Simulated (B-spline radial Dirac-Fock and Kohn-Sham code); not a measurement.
Neutral Fr. The calculation used Dirac partial waves in the static Dirac–Fock field with Furness–McCarthy exchange, no polarisation or absorption (a radial B-spline solver).

A figure with this caption is to be made: «Integrated elastic and transport cross sections for electrons against energy.» What will it show?

The elastic and first transport cross sections are 33.9 and 16.3 bohr² at 85.0 eV, 9.83 and 1.33 bohr² at 2.09 keV and 1.25 and 0.0104 bohr² at 70.5 keV. Their ratio rises overall from 2.1 to 120 as the scattering turns forward. The model is rough under about 200 eV.

Here it is:

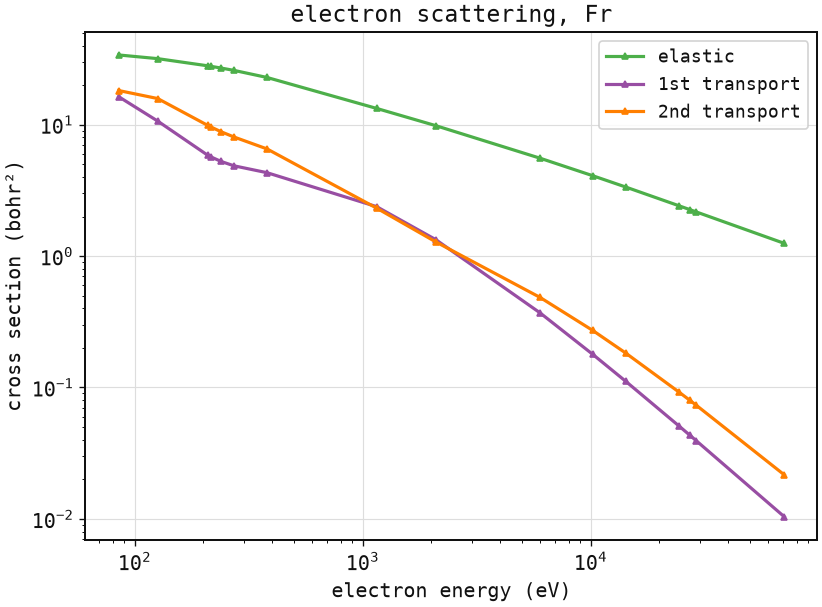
